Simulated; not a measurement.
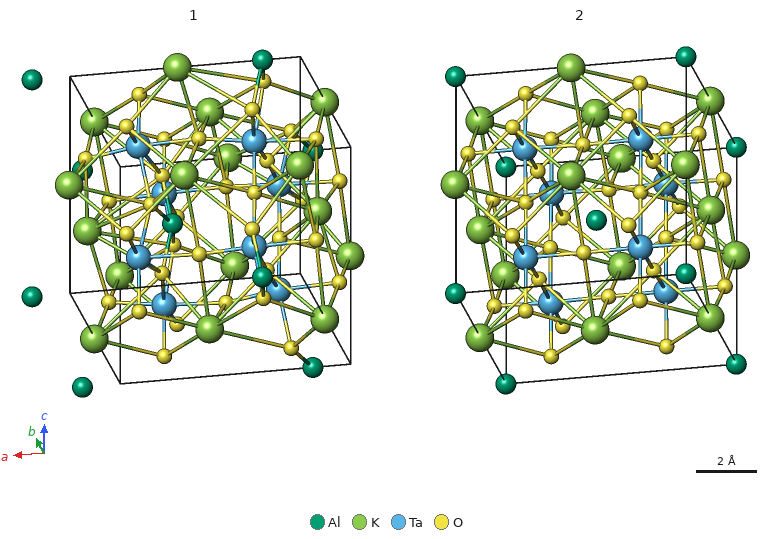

Two geometries of a defect cell of composition Al2K6Ta8O24, drawn at one scale. One is the start of a relaxation, the other its converged end. Style: ball-and-stick. Shown: the cell of the calculation (origin shifted), from a free direction.

All numbers below come from DFT, PBEsol, PAW, plane waves. Settings: plane-wave cutoff 420 eV; k-point mesh 1 × 1 × 1; mesh shifted by (0.25, 0.25, 0.25); no spin polarisation; atoms relaxed in a fixed cell; force threshold 0.03 eV/Å; at most 80 steps.

Question: Which one is relaxed?

Answer: Structure 1 is the relaxed one. The atom that moves furthest is an Al atom (1.31 Å along +a). By element the largest moves are Al 1.31 Å, O 0.42 Å, K 0.27 Å, Ta 0.10 Å. The cell stays as it was. Among the contacts that change: Al–K 4.015 → 2.944 Å, Al–K 3.972 → 2.945 Å, Al–O 2.852 → 1.826 Å, Al–O 2.831 → 1.827 Å. New bonds form: Al–O (2.79 → 1.83 Å), Al–O (2.80 → 1.83 Å), Al–O (2.81 → 1.83 Å), Al–O (2.82 → 1.83 Å). Among the angles between lasting bonds that change: Ta–O–Ta 179.2° → 155.2°, Ta–O–Ta 177.7° → 155.2°, Ta–O–Ta 177.3° → 155.2°. Over 15 geometry steps the energy falls by 1.617 eV per cell of the calculation. The largest force component goes from 1.1 to 0.024 eV/Å.

Limits of the set-up: the periodic images lie only 8.0 Å apart, so the values are limited by the cell's size.

The PBEsol relaxation behind this (40 atoms in its input) took 24 s (wall time) on one NVIDIA H100 GPU, with 2 threads of AMD EPYC 7R13. Launch command: `dft run in.yaml --threads 2 --pin off --max-ram 20900MiB --runs-dir r --events-out ev --progress --plain --backend cuda --devices 0, --max-vram 18GiB`. The host was shared with other jobs. The program was a development build.
